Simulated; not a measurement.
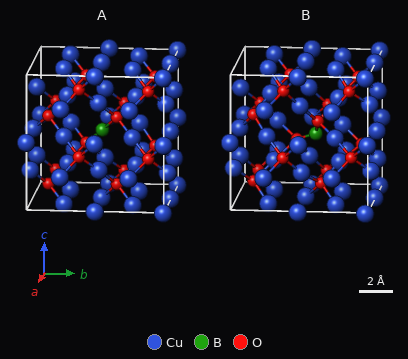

Two geometries of a defect cell of composition Cu₃₁BO₁₆ (cell charge +2), drawn at one scale. One is the start of a relaxation, the other its converged end. A ball-and-stick model of the cell of the calculation (origin shifted), seen from a free direction.

All numbers below come from an electronic-structure code, DFT, PBEsol, PAW, plane waves. Settings: plane-wave cutoff 420 eV; k-point mesh 1 × 1 × 1; mesh shifted by (0.25, 0.25, 0.25); no spin polarisation; atoms relaxed in a fixed cell; force threshold 0.03 eV/Å; at most 80 steps.

> Which geometry has the lower energy?

Structure B is the relaxed one. The atoms of the start lie slightly off their symmetric places, so part of the fall in energy undoes that. Over 8 geometry steps the energy falls by 4.129 eV per cell of the calculation. Largest force component: 2 eV/Å at the start, 0.023 eV/Å at the end. The atom that moves furthest is the B atom (0.67 Å along [−1 2 −1]). By element the largest moves are B 0.67 Å, O 0.61 Å, Cu 0.35 Å. The cell doesn't change. Near-neighbour distances that change, for instance: B–O 1.830 → 1.381 Å, B–O 1.787 → 1.387 Å, Cu–O 1.790 → 1.945 Å, Cu–O 1.810 → 1.941 Å. Bond angles that change, for instance: O–B–O 176.9° → 128.4°, Cu–O–B 111.2° → 139.9°, Cu–O–B 110.8° → 128.7°.

Limits of the set-up: the periodic images lie only 8.4 Å apart, so the values are limited by the cell's size; the cell is charged, on a uniform background, and energies carry no finite-size correction.

Run time: the PBEsol relaxation behind this (48 atoms in its input) took 7.8 s of wall time on one NVIDIA GB200 GPU, with 8 threads of Arm Neoverse V2. The command was `dft run in.yaml --threads 8 --pin off --max-ram 118750MiB --runs-dir r --events-out ev --progress --plain --backend cuda --devices 0, --max-vram 170GiB`. The host was shared, so the time is rough. The program was a development build.
